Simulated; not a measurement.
```yaml
atoms:
  - { symbol: C, position_ang: [-2.4846, -0.3922, -3.1808] }
  - { symbol: C, position_ang: [-0.1347, 0.2298, -3.8011] }
  - { symbol: C, position_ang: [-0.6939, -2.1207, -3.1239] }
  - { symbol: O, position_ang: [-1.6532, -1.2537, -1.0580] }
  - { symbol: C, position_ang: [0.6641, -0.6535, -1.5514] }
  - { symbol: C, position_ang: [0.4127, 0.8251, 4.2845] }
  - { symbol: C, position_ang: [2.5621, -0.6207, 4.0246] }
  - { symbol: C, position_ang: [-1.1162, 1.0658, -1.6056] }
  - { symbol: C, position_ang: [0.6038, 1.1278, 0.3211] }
  - { symbol: C, position_ang: [0.8618, 1.4238, 1.8108] }
  - { symbol: C, position_ang: [-1.2010, -0.8779, -3.8787] }
  - { symbol: C, position_ang: [-2.1518, -0.0759, -1.7161] }
  - { symbol: C, position_ang: [-0.0620, 0.7218, 2.8196] }
  - { symbol: C, position_ang: [0.1628, 0.5851, -2.3336] }
  - { symbol: C, position_ang: [-0.4382, -1.7307, -1.6612] }
  - { symbol: C, position_ang: [0.9851, -0.3110, -0.0703] }
  - { symbol: C, position_ang: [1.2597, -0.3577, 4.7856] }
  - { symbol: C, position_ang: [-0.8369, 1.4327, -0.1214] }
  - { symbol: H, position_ang: [-2.8904, 0.5133, -3.6804] }
  - { symbol: H, position_ang: [-3.2705, -1.1753, -3.2191] }
  - { symbol: H, position_ang: [-0.4850, 1.1352, -4.3430] }
  - { symbol: H, position_ang: [0.7995, -0.1037, -4.3033] }
  - { symbol: H, position_ang: [-1.4471, -2.9352, -3.1617] }
  - { symbol: H, position_ang: [0.2414, -2.5089, -3.5807] }
  - { symbol: H, position_ang: [2.3757, -0.8991, 2.9665] }
  - { symbol: H, position_ang: [1.5741, -1.0517, -2.0499] }
  - { symbol: H, position_ang: [-0.4709, 0.9124, 4.9518] }
  - { symbol: H, position_ang: [0.9804, 1.7741, 4.4221] }
  - { symbol: H, position_ang: [3.1332, -1.4540, 4.4844] }
  - { symbol: H, position_ang: [3.2214, 0.2733, 4.0235] }
  - { symbol: H, position_ang: [-1.5277, 1.9482, -2.1414] }
  - { symbol: H, position_ang: [1.2784, 1.8109, -0.2421] }
  - { symbol: H, position_ang: [0.7858, 2.5219, 1.9768] }
  - { symbol: H, position_ang: [1.9193, 1.1661, 2.0326] }
  - { symbol: H, position_ang: [-1.4122, -1.1316, -4.9391] }
  - { symbol: H, position_ang: [-3.0710, 0.1958, -1.1549] }
  - { symbol: H, position_ang: [-0.1824, -0.3521, 2.5520] }
  - { symbol: H, position_ang: [-1.0797, 1.1574, 2.7332] }
  - { symbol: H, position_ang: [0.9332, 1.3836, -2.3075] }
  - { symbol: H, position_ang: [-0.1533, -2.6216, -1.0619] }
  - { symbol: H, position_ang: [0.4351, -1.0175, 0.5875] }
  - { symbol: H, position_ang: [2.0649, -0.4670, 0.1356] }
  - { symbol: H, position_ang: [0.6329, -1.2776, 4.7573] }
  - { symbol: H, position_ang: [1.4948, -0.1910, 5.8600] }
  - { symbol: H, position_ang: [-1.5330, 0.8545, 0.5216] }
  - { symbol: H, position_ang: [-1.0569, 2.5055, 0.0611] }
```

Geometry: PBE-D4/def2-SVP.

The calculation used RKS PBE0-D4/def2-TZVP.

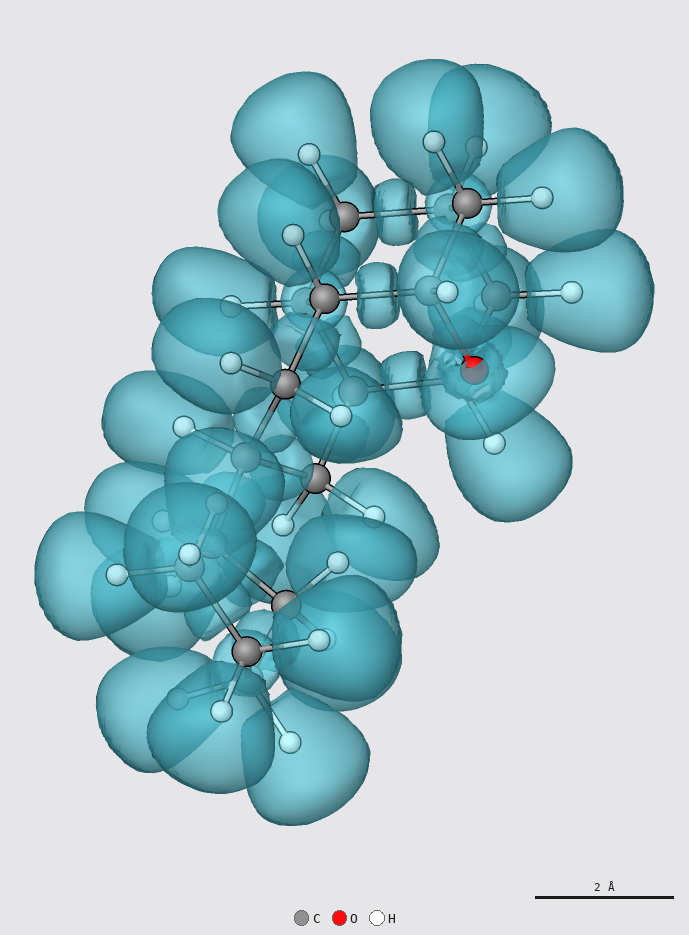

C17H28O. Isosurface of the electron localisation function at 0.75 (cyan), seen at an oblique angle. Only the valence region is drawn (cores and ρ < 0.01 e/Å³ removed).

What do the ELF domains correspond to?

Answer. At this value the surface marks out 19 regions between bonded C–C atoms (shared pairs), 28 regions around hydrogen nuclei and one region on O in which the atom's valence shell and bonds are merged. Profiles from the grid: C–O (1.44 Å): the ELF peaks at about 0.85 between the atoms, as expected for a shared but strongly polarised pair. C–C (1.53 Å): the ELF peaks at about 0.95 between the atoms (a shared electron pair).

Cost: the PBE0-D4/def2-TZVP single point behind this (46 atoms in its input) needed 3.1 s on one NVIDIA H100 GPU, with 2 threads of AMD EPYC 7R13. Command: `dft run in.yaml --threads 2 --pin off --events-out ev --progress --plain --max-ram 22528MiB --backend cuda --devices 0, --max-vram 18GiB`. The host and GPU were shared, so the time is rough. The program was a development build.
